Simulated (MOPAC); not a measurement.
# Frequency calculation, with input and output: AlNH3Cl3 (part 1 of 2)

AlNH3Cl3, computed with MNDOD, closed shell (MOPAC 23.2.5).

The geometry was optimised with MNDOD.

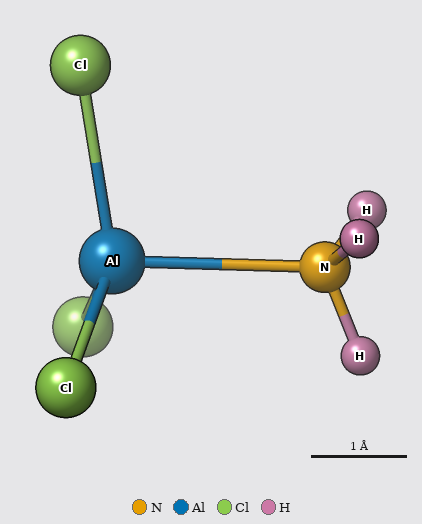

*The structure as given in the input (ball-and-stick view, seen at a tilt). Sticks mark near contacts.*

Bond lengths as drawn: Al–Cl 2.12 Å, Al–N 2.24 Å and H–N 1.02 Å.

## Input file (alcl3h3n.mop)
```
mndod thermo(200,600,200) force aux(precision=9) threads=1
AlCl3H3N, MNDOD

N     -0.796520 +1    -0.292533 +1     0.808237 +1
Al     0.742980 +1     0.232870 +1    -0.734974 +1
Cl     2.172911 +1    -1.284805 +1    -0.372088 +1
Cl    -0.414447 +1     0.055942 +1    -2.498067 +1
Cl     1.247138 +1     2.192139 +1    -0.113083 +1
H     -0.430344 +1    -0.259557 +1     1.756892 +1
H     -1.597536 +1     0.334594 +1     0.795315 +1
H     -1.172820 +1    -1.229802 +1     0.685835 +1
```

Run on 1 thread of Arm Neoverse V1, 24 GiB of memory available, shared host.

Launched with:
```bash
mopac alcl3h3n.mop
```

## Log
```
MOPAC v23.2.5
MNDOD CALCULATION RESULTS

 *  MNDOD      - The MNDOD Hamiltonian to be used
 *  FORCE      - FORCE CALCULATION SPECIFIED
 *  THREADS=1  - MULTI-THREADING NOT USED
 *  AUX        - OUTPUT AUXILIARY INFORMATION
 *  THERMO     - THERMODYNAMIC QUANTITIES TO BE CALCULATED
mndod thermo(200,600,200) force aux(precision=9) threads=1
 AlCl3H3N, MNDOD

   ATOM   CHEMICAL          X               Y               Z
  NUMBER   SYMBOL      (ANGSTROMS)     (ANGSTROMS)     (ANGSTROMS)

     1       N         -0.79652000  *  -0.29253300  *   0.80823700  *
     2      Al          0.74298000  *   0.23287000  *  -0.73497400  *
     3      Cl          2.17291100  *  -1.28480500  *  -0.37208800  *
     4      Cl         -0.41444700  *   0.05594200  *  -2.49806700  *
     5      Cl          1.24713800  *   2.19213900  *  -0.11308300  *
     6       H         -0.43034400  *  -0.25955700  *   1.75689200  *
     7       H         -1.59753600  *   0.33459400  *   0.79531500  *
     8       H         -1.17282000  *  -1.22980200  *   0.68583500  *

          CARTESIAN COORDINATES

    NO.       ATOM           X           Y           Z

     1         N         -0.7965     -0.2925      0.8082
     2        Al          0.7430      0.2329     -0.7350
     3        Cl          2.1729     -1.2848     -0.3721
     4        Cl         -0.4144      0.0559     -2.4981
     5        Cl          1.2471      2.1921     -0.1131
     6         H         -0.4303     -0.2596      1.7569
     7         H         -1.5975      0.3346      0.7953
     8         H         -1.1728     -1.2298      0.6858

           Empirical Formula: H3 N Al Cl3  =     8 atoms

      MOLECULAR POINT GROUP   :   C3v

      RHF CALCULATION, NO. OF DOUBLY OCCUPIED LEVELS = 16

          HEAT OF FORMATION =    -170.416723 KCALS/MOLE

          CARTESIAN COORDINATE DERIVATIVES

   NUMBER  ATOM         X            Y            Z

     1       N      0.005044    -0.003003     0.012248
     2      Al      0.002982    -0.006951     0.014271
     3      Cl     -0.006664     0.002909     0.006367
     4      Cl      0.000281     0.005910    -0.009811
     5      Cl      0.003607    -0.004385    -0.010539
     6       H     -0.001500     0.008593    -0.008434
     7       H     -0.010094     0.003420     0.015764
     8       H      0.006344    -0.006493    -0.019866

 DIPOLE           X         Y         Z       TOTAL
 POINT-CHG.    -5.115    -0.001     0.000     5.115
 HYBRID        -1.141     0.000    -0.000     1.141
 SUM           -6.256    -0.001     0.000     6.256

          GRADIENT NORM =   0.04242

          MOLECULAR WEIGHT =  150.37

          ROTATIONAL CONSTANTS IN CM(-1)

          A =    0.04979878   B =    0.04979433   C =    0.03633277

           PRINCIPAL MOMENTS OF INERTIA IN UNITS OF 10**(-40)*GRAM-CM**2

          A =      562.1422   B =      562.1924   C =      770.4887

          ORIENTATION OF MOLECULE IN FORCE CALCULATION

    NO.       ATOM         X         Y         Z

     1          N      -2.2470   -0.0001   -0.0000
     2         Al      -0.0048   -0.0001   -0.0000
     3         Cl       0.3716    2.0827   -0.0000
     4         Cl       0.3725   -1.0412    1.8037
     5         Cl       0.3725   -1.0414   -1.8036
     6          H      -2.6408    0.4637   -0.8155
     7          H      -2.6411   -0.9380    0.0062
     8          H      -2.6408    0.4744    0.8093

    FIRST DERIVATIVES WILL BE USED IN THE CALCULATION OF SECOND DERIVATIVES

          ESTIMATED TIME TO COMPLETE CALCULATION =        0.56 SECONDS

    FOR POINT-GROUP C3v  THERE ARE   6 UNIQUE SYMMETRY FUNCTIONS.

 STEP:   1 TIME =     0.02 SECS, INTEGRAL =      0.02 TIME LEFT: 172799.97
 STEP:   2 TIME =     0.01 SECS, INTEGRAL =      0.03 TIME LEFT: 172799.96
 STEP:   3 TIME =     0.02 SECS, INTEGRAL =      0.04 TIME LEFT: 172799.95
 STEP:   4 TIME =     0.01 SECS, INTEGRAL =      0.05 TIME LEFT: 172799.93
 STEP:   5 TIME =     0.02 SECS, INTEGRAL =      0.07 TIME LEFT: 172799.92
 STEP:   6 TIME =     0.01 SECS, INTEGRAL =      0.08 TIME LEFT: 172799.91
 STEP:   7 TIME =     0.02 SECS, INTEGRAL =      0.10 TIME LEFT: 172799.89
 STEP:   8 TIME =     0.01 SECS, INTEGRAL =      0.11 TIME LEFT: 172799.88
 STEP:   9 TIME =     0.01 SECS, INTEGRAL =      0.12 TIME LEFT: 172799.87
 STEP:  10                       INTEGRAL =      0.12 TIME LEFT: 172799.87
 STEP:  11                       INTEGRAL =      0.12 TIME LEFT: 172799.87
 STEP:  12                       INTEGRAL =      0.12 TIME LEFT: 172799.87
 STEP:  13                       INTEGRAL =      0.12 TIME LEFT: 172799.87
 STEP:  14                       INTEGRAL =      0.12 TIME LEFT: 172799.87
 STEP:  15                       INTEGRAL =      0.12 TIME LEFT: 172799.87
 STEP:  16 TIME =     0.02 SECS, INTEGRAL =      0.14 TIME LEFT: 172799.85
 STEP:  17 TIME =     0.01 SECS, INTEGRAL =      0.15 TIME LEFT: 172799.84
 STEP:  18 TIME =     0.02 SECS, INTEGRAL =      0.16 TIME LEFT: 172799.82
 STEP:  19                       INTEGRAL =      0.16 TIME LEFT: 172799.82
 STEP:  20                       INTEGRAL =      0.16 TIME LEFT: 172799.82
 STEP:  21                       INTEGRAL =      0.16 TIME LEFT: 172799.82
 STEP:  22                       INTEGRAL =      0.16 TIME LEFT: 172799.82
 STEP:  23                       INTEGRAL =      0.16 TIME LEFT: 172799.82
 STEP:  24                       INTEGRAL =      0.16 TIME LEFT: 172799.82

(To convert to Hartree/Bohr^2, multiply by (10^(-21) x N x a0^2)/(4.184 x 627.51) =  0.0642)

           FORCE MATRIX IN MILLIDYNES/ANGSTROM

                  N  1      Al  2      Cl  3      Cl  4      Cl  5       H  6
 ------------------------------------------------------------------------------
     N    1  15.079399
    Al    2   0.444912   5.316998
    Cl    3   0.189241   2.353116   2.833522
    Cl    4   0.188854   2.353680   0.251799   2.833522
    Cl    5   0.188880   2.352915   0.251738   0.251799   2.833522
     H    6   6.416985   0.242260   0.019884   0.027354   0.020013   7.053401
     H    7   6.417133   0.242358   0.027347   0.019979   0.019869   0.846268
     H    8   6.417499   0.242356   0.019979   0.019869   0.027347   0.845884

                  H  7       H  8
 ------------------------------
     H    7   7.053401
     H    8   0.845884   7.053401

          HEAT OF FORMATION =    -170.416723 KCALS/MOLE

          ZERO POINT ENERGY      28.352 KCAL/MOL

           NORMAL COORDINATE ANALYSIS (Total motion = 1 Angstrom)

   Root No.       1         2         3         4         5         6         7         8

                 1 A2      1 E       1 E       2 E       2 E       1 A1      2 A1      3 A1

                  91.7     108.7     108.7     154.1     154.1     184.7     351.0     409.0

           1    0.0000    0.0000   -0.0001   -0.0001    0.0000    0.1492    0.2112   -0.0378
           2    0.0000   -0.0203    0.1536    0.1187   -0.0022    0.0001    0.0001    0.0000
           3   -0.0000    0.1536    0.0204    0.0022    0.1187   -0.0000   -0.0000   -0.0000
           4    0.0000    0.0000   -0.0000    0.0000   -0.0000    0.1660   -0.1124   -0.1618
           5   -0.0000   -0.0024    0.0183   -0.0843    0.0015    0.0001   -0.0001   -0.0001
           6    0.0000    0.0183    0.0024   -0.0015   -0.0843   -0.0000    0.0000    0.0000
           7    0.0000    0.0091   -0.0684   -0.0468    0.0008   -0.0660   -0.0053    0.0469
           8   -0.0000   -0.0044    0.0331   -0.0712    0.0013    0.0471   -0.0136    0.2288
           9    0.0042   -0.0933   -0.0123    0.0013    0.0732    0.0000   -0.0000   -0.0000
          10    0.0000   -0.0638    0.0264    0.0227   -0.0410   -0.0659   -0.0053    0.0470
          11   -0.0036   -0.0466   -0.0689    0.0382    0.0619   -0.0236    0.0068   -0.1144
          12   -0.0021    0.0088   -0.0545    0.0619   -0.0362    0.0409   -0.0118    0.1981
          13   -0.0000    0.0547    0.0421    0.0241    0.0402   -0.0659   -0.0053    0.0470
          14    0.0036    0.0629   -0.0544    0.0360   -0.0632   -0.0236    0.0068   -0.1144
          15   -0.0021   -0.0057    0.0549   -0.0632   -0.0340   -0.0409    0.0118   -0.1981
          16    0.0001   -0.0630    0.0259    0.0558   -0.1010    0.1472    0.2107   -0.0328
          17   -0.2850   -0.0243    0.1821    0.1678   -0.0033   -0.0005    0.0038    0.0028
          18   -0.1646    0.1823    0.0240    0.0028    0.1681    0.0010   -0.0064   -0.0047
          19    0.0000    0.0090   -0.0677   -0.1155    0.0021    0.1472    0.2107   -0.0328
          20   -0.0000   -0.0242    0.1823    0.1681   -0.0031    0.0012   -0.0073   -0.0054
          21    0.3291    0.1820    0.0241    0.0031    0.1677   -0.0000   -0.0000    0.0000
          22   -0.0002    0.0541    0.0414    0.0594    0.0989    0.1472    0.2107   -0.0328
          23    0.2850   -0.0240    0.1822    0.1678   -0.0028   -0.0005    0.0038    0.0028
          24   -0.1645    0.1822    0.0243    0.0033    0.1681   -0.0010    0.0064    0.0047

   Root No.       9        10        11        12        13        14        15        16

                 3 E       3 E       4 E       4 E       4 A1      5 E       5 E       6 E

                 570.1     570.1     698.8     698.8    1585.3    1791.6    1791.6    3495.4

           1    0.0000   -0.0000   -0.0000    0.0000   -0.0623    0.0000   -0.0000   -0.0000
           2   -0.0051    0.0407    0.0533   -0.0050   -0.0000   -0.0354    0.0122    0.0368
           3    0.0420    0.0050    0.0049    0.0548    0.0000   -0.0121   -0.0357   -0.0308
           4    0.0000   -0.0001    0.0000   -0.0000    0.0006    0.0000   -0.0000   -0.0000
           5   -0.0212    0.1686   -0.0370    0.0035    0.0000   -0.0001    0.0000    0.0001
           6    0.1738    0.0206   -0.0034   -0.0381   -0.0000   -0.0000   -0.0001   -0.0001
           7    0.0024   -0.0190    0.0010   -0.0001   -0.0001   -0.0000    0.0000   -0.0000
           8    0.0117   -0.0928    0.0110   -0.0010   -0.0001   -0.0000    0.0000   -0.0000
           9    0.0011    0.0001    0.0001    0.0008   -0.0000    0.0000   -0.0000   -0.0000
          10   -0.0182    0.0075   -0.0004    0.0009   -0.0001   -0.0000   -0.0000    0.0000
          11    0.0447   -0.0175    0.0029   -0.0049    0.0001   -0.0000    0.0000   -0.0000
          12   -0.0766    0.0322   -0.0036    0.0091   -0.0001    0.0000   -0.0000    0.0000
          13    0.0158    0.0115   -0.0005   -0.0008   -0.0001    0.0000    0.0000   -0.0000
          14   -0.0391   -0.0274    0.0037    0.0042    0.0001   -0.0000   -0.0000    0.0000
          15   -0.0664   -0.0491    0.0052    0.0082    0.0001   -0.0000   -0.0000   -0.0000
          16    0.2601   -0.1073   -0.1674    0.3735    0.2871   -0.0300    0.1527    0.1853
          17    0.0096   -0.0789   -0.1231    0.0117    0.0614    0.3616    0.1152   -0.2134
          18   -0.0806   -0.0100   -0.0115   -0.1262   -0.1062    0.2277   -0.0302    0.3818
          19   -0.0342    0.2722    0.3985   -0.0377    0.2872    0.1464   -0.0503   -0.1508
          20    0.0098   -0.0779   -0.1225    0.0116   -0.1224   -0.0801    0.0275   -0.3567
          21   -0.0815   -0.0097   -0.0114   -0.1265   -0.0000    0.1407    0.4146   -0.0114
          22   -0.2258   -0.1648   -0.2310   -0.3358    0.2871   -0.1166   -0.1022   -0.0342
          23    0.0103   -0.0788   -0.1231    0.0117    0.0614    0.2160   -0.3138    0.0554
          24   -0.0807   -0.0091   -0.0112   -0.1262    0.1061   -0.1984    0.1164    0.0612

   Root No.      17        18

                 6 E       5 A1

                3495.4    3574.7

           1    0.0000   -0.0220
           2   -0.0295   -0.0000
           3   -0.0352    0.0000
           4    0.0000   -0.0008
           5   -0.0001   -0.0000
           6   -0.0001    0.0000
           7    0.0000    0.0000
           8    0.0000    0.0000
           9   -0.0000    0.0000
          10   -0.0000    0.0000
          11   -0.0000   -0.0000
          12    0.0000    0.0000
          13   -0.0000    0.0000
          14    0.0000    0.0000
          15    0.0000   -0.0000
          16    0.0646    0.1091
          17   -0.0899   -0.1534
          18    0.1240    0.2658
          19    0.1210    0.1088
          20    0.2863    0.3070
          21   -0.0129    0.0000
          22   -0.1858    0.1090
          23    0.2167   -0.1534
          24    0.3814   -0.2658

           MASS-WEIGHTED COORDINATE ANALYSIS (NORMAL COORDINATES)

   Root No.       1         2         3         4         5         6         7         8

                 1 A2      1 E       1 E       2 E       2 E       1 A1      2 A1      3 A1

                  91.7     108.7     108.7     154.1     154.1     184.7     351.0     409.0
```

Time and hardware: the MOPAC run behind this (8 atoms in its input) took 0.2 s (wall time) on one thread of Arm Neoverse V1. The machine was shared, so the time is rough.
